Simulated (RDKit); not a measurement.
CH₃FO₂Si: single-point calculation

System: CH₃FO₂Si.
Method: UFF (RDKit 2026.09.1).

The geometry comes from this level: GFN2-xTB.

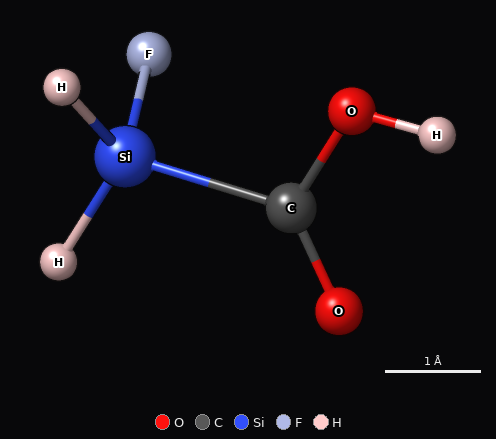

Fig. 1: The structure as given in the input (ball-and-stick view, seen at a tilt). Bond lengths as drawn: C–O 1.20 to 1.34 Å, C–Si 1.92 Å, F–Si 1.61 Å, H–O 0.97 Å and H–Si 1.45 Å.

### Input (ff.py)
```python
# UFF energy with RDKit
import json
import numpy as np
from rdkit import Chem
from rdkit.Chem import AllChem

mol = Chem.MolFromMolFile("mol.sdf", removeHs=False)
symbols = [a.GetSymbol() for a in mol.GetAtoms()]
start = mol.GetConformer().GetPositions().copy()

ff = AllChem.UFFGetMoleculeForceField(mol)
e = ff.CalcEnergy()
g = np.array(ff.CalcGrad()).reshape(-1, 3)
print(f"UFF energy {e:.5f} kcal/mol, gradient norm {np.linalg.norm(g):.4f} kcal/mol/angstrom")
json.dump(dict(symbols=symbols, start=start.tolist(), energy=e, gradient=g.tolist()), open("results.json", "w"))
```

### File mol.sdf
```

     RDKit          3D

  8  7  0  0  0  0  0  0  0  0999 V2000
   -1.4972    0.1281    1.2219 O   0  0  0  0  0  0  0  0  0  0  0  0
   -0.4231    0.2313    0.6874 C   0  0  0  0  0  0  0  0  0  0  0  0
    0.6175    0.8173    1.2868 O   0  0  0  0  0  0  0  0  0  0  0  0
    0.0620   -0.3848   -1.0667 Si  0  0  0  0  0  4  0  0  0  0  0  0
    1.1351   -1.5572   -0.8236 F   0  0  0  0  0  0  0  0  0  0  0  0
    0.3934    1.1107    2.1877 H   0  0  0  0  0  0  0  0  0  0  0  0
   -1.0702   -1.0073   -1.7245 H   0  0  0  0  0  0  0  0  0  0  0  0
    0.7826    0.6620   -1.7690 H   0  0  0  0  0  0  0  0  0  0  0  0
  2  1  2  0
  3  2  1  0
  4  2  1  0
  5  4  1  0
  6  3  1  0
  7  4  1  0
  8  4  1  0
M  END
$$$$
```

Launched with:
```bash
python ff.py
```

### The program's output
```
UFF energy 16.88591 kcal/mol, gradient norm 207.6241 kcal/mol/angstrom
```

### Summary

| quantity | value |
| --- | --- |
| outcome | converged |
| total energy | 0.026909 hartree |
| largest force | 6.823 eV/Å |
| hardware | 1 thread of Arm Neoverse V2, 24 GiB of memory available, shared host |
| peak memory | 0.073 GiB |

Timing: the RDKit run behind this (8 atoms in its input) took 0.16 s on one thread of Arm Neoverse V2. The machine was shared, so the time is rough.
